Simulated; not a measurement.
BiSb: single-point calculation

BiSb (2 atoms in the cell), computed with DFT LDA, scalar-relativistic, plane waves, PAW, no spin polarisation.

Figures and captions count atoms from 1; the log counts them from 0 in places.

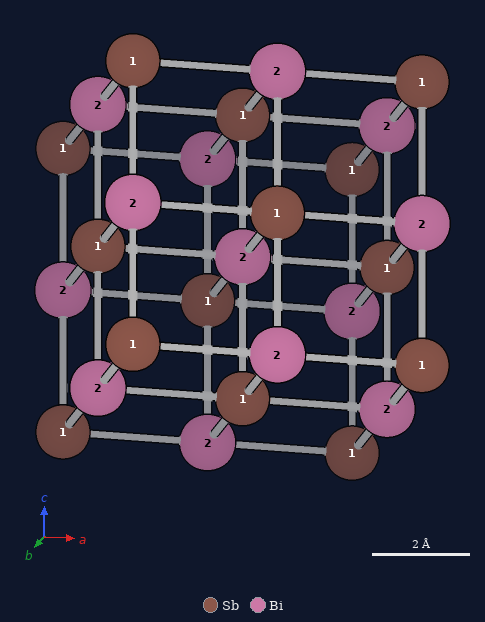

**Figure 1.** The structure (ball-and-stick view of the cell 4 times as large as that of the calculation, set on its symmetry axes, seen at an oblique angle; atoms are numbered from 1 in the order of the input). An atom can appear more than once, as a periodic image.

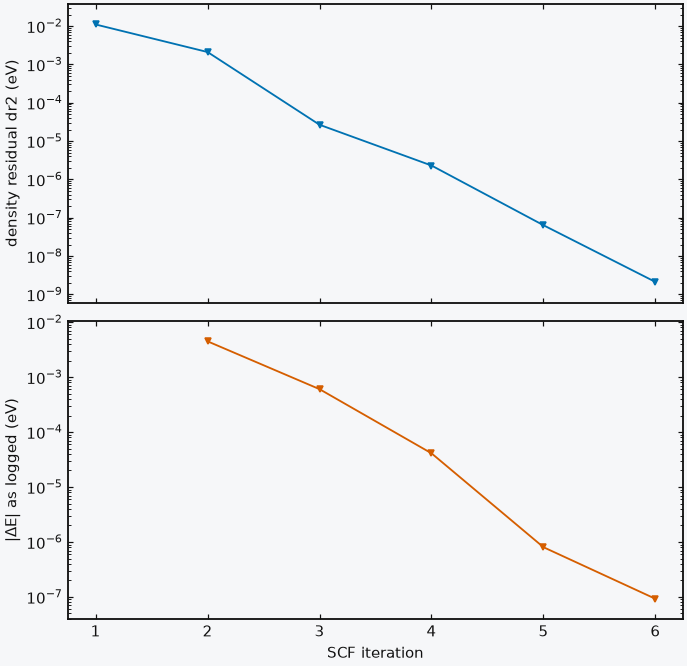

**Figure 2.** Convergence of the self-consistent field: density residual dr2 and size of the energy change against the SCF iteration. The residual falls at every step.

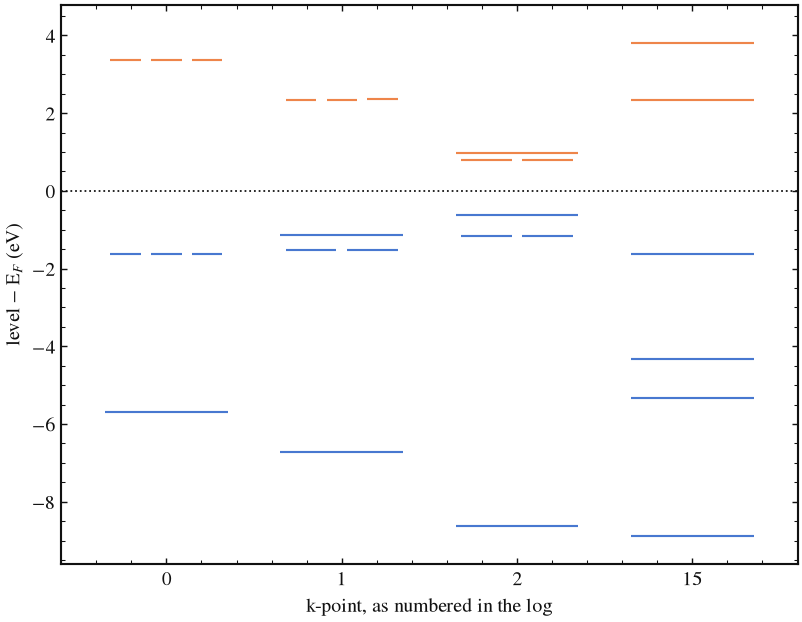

**Figure 3.** Kohn–Sham levels near the Fermi level (dotted) at the few k-points that the log prints; levels within 0.02 eV of each other stand side by side. The system is metallic on the full mesh.

These pictures come from the run below.

### Input
```yaml
crystal:
  lattice:
    - [0.0, 3.0976260761, 3.0976260761]
    - [3.0976260761, 0.0, 3.0976260761]
    - [3.0976260761, 3.0976260761, 0.0]
  atoms:
    - { symbol: Sb, position: [0.0, 0.0, 0.0] }
    - { symbol: Bi, position: [0.5, 0.5, 0.5] }
basis:
  ecutwfc: 420
kpoints:
  mp_grid: { grid: [6, 6, 6] }
hamiltonian:
  xc: lda
scf:
  occupations: { method: gaussian, width: 0.05 }
output:
  forces: true
  stress: true
  eigenvalues: true
```

Launch command:
```bash
dft run input.yaml --threads 1 --pin off --max-ram 1228MiB --backend cpu --events-out ev --progress --plain --runs-dir out
```

### The program's output
```
Engine: dft, aarch64-unknown-linux-gnu
Pseudopotentials: kind: paw
Pseudopotential: Sb, paw, valence charge 15, recommended cutoff 420 eV (normal), Sb.paw
Pseudopotential: Bi, paw, valence charge 15, recommended cutoff 420 eV (normal), Bi.paw
Functional definition: SPW92
  exchange = slater_x
  correlation = pw_c
Crystal: 2 atoms, lattice volume = 59.445 Å³
Basis set: ecut = 420 eV, 1211 PW (Γ)
Bands: 19, of which v1, the nominal top of the filled ones, is band 15 counted from 1 (14 counted from 0)
Symmetry: 48 space group operations
Space group: Fm-3m (ITA 225), of the structure as read, at distance tolerance 3.9e-5 Å
k-points: 16 of 216
Non-local potential: Sb, projectors of the file, l = 0: 2, l = 1: 2, l = 2: 2, l = 3: 2
Non-local potential: Bi, projectors of the file, l = 0: 2, l = 1: 2, l = 2: 2, l = 3: 2
PAW form: soft (Blöchl's): semilocal exchange-correlation on the pseudo side does not see the compensation charge
PAW frozen core: Sb, regenerated for the run's functional, and the local potential with it (the file was generated under x = pbe(κ = 0.804, μ = 0.2195149727645171), c = pbe(β = 0.06672455060314922))
PAW frozen core: Bi, regenerated for the run's functional, and the local potential with it (the file was generated under x = pbe(κ = 0.804, μ = 0.2195149727645171), c = pbe(β = 0.06672455060314922))
PAW one-centre angular grid: Sb, 590 points (default); XC on 64 Gauss nodes
PAW one-centre angular grid: Bi, 590 points (default); XC on 64 Gauss nodes
Initial density: superposition of atomic densities (neutral atoms: chi_scale 0, normalization atom), corrected by the library's trained network
Initial wavefunctions: pseudopotential atomic-orbital guess
Functional: x = slater, c = lda
SCF iter   1: F=—  HF=-18421.609917 eV  |F-HF|=—  |Δ(HF+E_count)|=         —  Δρ=5.30e-3  dr2=1.10e-2  ethr=1.77e-3  ⟨swp⟩=6.7  Hψ=1629  notcnv=0
preconditioner: auto → none  [insulator: Δε(μ)=0.246 eV  Ē_g=9.137 eV  σ=0.050 eV  W_gap=0.58  n_scr=14 (ndim 8)  ℏωp=15.2 eV  f_vac=0.000  D(μ)=2.39/eV (n_scr^D=14)  ε∞_Penn≈3.8]
SCF iter   2: F=—  HF=-18421.605441 eV  |F-HF|=—  |Δ(HF+E_count)|=   4.48e-3  Δρ=2.28e-3  dr2=2.10e-3  ethr=3.67e-5  ⟨swp⟩=1.6  Hψ=481  notcnv=0
SCF iter   3: F=—  HF=-18421.604837 eV  |F-HF|=—  |Δ(HF+E_count)|=   6.04e-4  Δρ=2.30e-4  dr2=2.66e-5  ethr=7.00e-6  ⟨swp⟩=2.0  Hψ=496  notcnv=0
SCF iter   4: F=—  HF=-18421.604796 eV  |F-HF|=—  |Δ(HF+E_count)|=   4.11e-5  Δρ=7.34e-5  dr2=2.30e-6  ethr=8.88e-8  ⟨swp⟩=2.0  Hψ=546  notcnv=0
iter 5 did not close the SCF: its close was put off for the readings that it lacked (scf_convergence_deferred on its scf_iter line)
SCF iter   5: F=-18421.604796 eV  HF=-18421.604795 eV  |F-HF|=8.46e-8  |Δ(HF+E_count)|=   8.04e-7  Δρ=1.86e-5  dr2=6.37e-8  ethr=7.67e-9  ⟨swp⟩=2.0  Hψ=546  notcnv=0
SCF iter   6: F=-18421.604796 eV  HF=-18421.604796 eV  |F-HF|=2.26e-9  |Δ(HF+E_count)|=   9.25e-8  Δρ=2.53e-6  dr2=2.11e-9  ethr=2.12e-10  ⟨swp⟩=3.0  Hψ=1126  notcnv=0
SCF 1 converged in 6 iterations: F = -18421.604796 eV  dr2 = 2.11e-9
  greatest PAW one-centre occupation: 0.998 electrons in one spin orbital (limit 2), on the Sb atom at site 0 (counted from 0), in its partial waves of l = 2
SCF converged after 6 iterations
Free energy (F): -18421.604796 eV
Harris-Foulkes:  -18421.604796 eV  (|F-HF|=2.26e-9)
Internal energy: -18421.601619 eV  (E = F + TS)
E sigma→0 (E₀):  -18421.603207 eV
Entropy (-TS):   -0.003177 eV (-1.588 meV/atom)
Fermi energy:    10.884341 eV
--- Per-component energies (eV) ---
  E_band       = -245.954376
  E_kinetic    = 513.590115
  E_local      = -2997.029926  (includes V_loc(G=0)·N_el)
  E_nonlocal   = 930.637015
  E_hartree    = 1167.643232
  E_xc         = -289.762708
  E_vxc        = -243.758099  (∫ρ·V_xc dr)
  E_paw        = -14779.599714  (= ΣΔE_a)
  E_vpaw       = -784.682138  (= ΣTr[D̂ρ^β])
  E_aug_tail   = -0.000526  (compensation charges beyond the density's cutoff)
  E_ewald      = -2967.633047
  E_core_change = 0.553939  (= ΣΔE_core)
  E_smearing   = -0.003177  (= −TS)
  E_closure    = 0.000000  (closes the sum)
  Σ components = -18421.604796   (vs F -18421.604796, Δ=0.00e0)
--- Forces (eV/Å), atoms counted from 1 ---
  atom   1  Sb    -0.00000000    -0.00000000    -0.00000000
  atom   2  Bi     0.00000000    -0.00000000    -0.00000000
  max |Σ_I F_I| component: 1.03e-28 eV/Å
--- Stress (GPa, compression-positive) ---
        1.797823      -0.000000       0.000000
        0.000000       1.797823      -0.000000
        0.000000       0.000000       1.797823
  P = ⅓ Tr σ = 1.7978 GPa (17.978 kbar)
--- Band table (eV; the first three rows and the last of 16) ---
  k-point 0: bands = ["-17.8981", "-17.8981", "-17.8790", "-17.8790", "-17.8790", "-11.9980", "-11.9980", "-11.9884", "-11.9884", "-11.9884", "-2.5586", "5.1933", "9.2685", "9.2685", "9.2685", "14.2586", "14.2586", "14.2586", "16.0740"]
  k-point 1: bands = ["-17.8969", "-17.8969", "-17.8786", "-17.8782", "-17.8782", "-12.0020", "-12.0020", "-11.9881", "-11.9861", "-11.9861", "-2.2661", "4.1515", "9.3598", "9.3598", "9.7514", "13.2305", "13.2305", "13.2408", "15.7878"]
  k-point 2: bands = ["-17.8948", "-17.8948", "-17.8777", "-17.8764", "-17.8764", "-12.0106", "-12.0106", "-11.9875", "-11.9810", "-11.9810", "-1.4313", "2.2598", "9.7136", "9.7136", "10.2731", "11.6771", "11.6771", "11.8593", "17.0605"]
  k-point 15: bands = ["-17.8978", "-17.8942", "-17.8788", "-17.8750", "-17.8733", "-12.0246", "-11.9998", "-11.9894", "-11.9776", "-11.9711", "-0.1602", "2.0122", "5.5499", "6.5561", "9.2490", "13.2168", "14.6794", "16.8703", "17.7018"]
```

### Summary

| quantity | value |
| --- | --- |
| outcome | converged |
| space group (tolerance 0.01 Å) | Fm-3m (225) |
| electrons treated | 30 |
| free energy | −18421.6048 eV |
| Fermi energy | 10.884 eV |
| gap on the k-point mesh | none (metallic) |
| pressure | 1.80 GPa |
| largest force (length of the vector) | under 0.001 eV/Å |
| hardware | 1 thread of Arm Neoverse N1, 54 GiB of memory available, shared host |
| wall time | 2.3 s |
| peak memory | 0.3 GiB |

### Remarks

Spin–orbit coupling is left out, which matters for Bi.
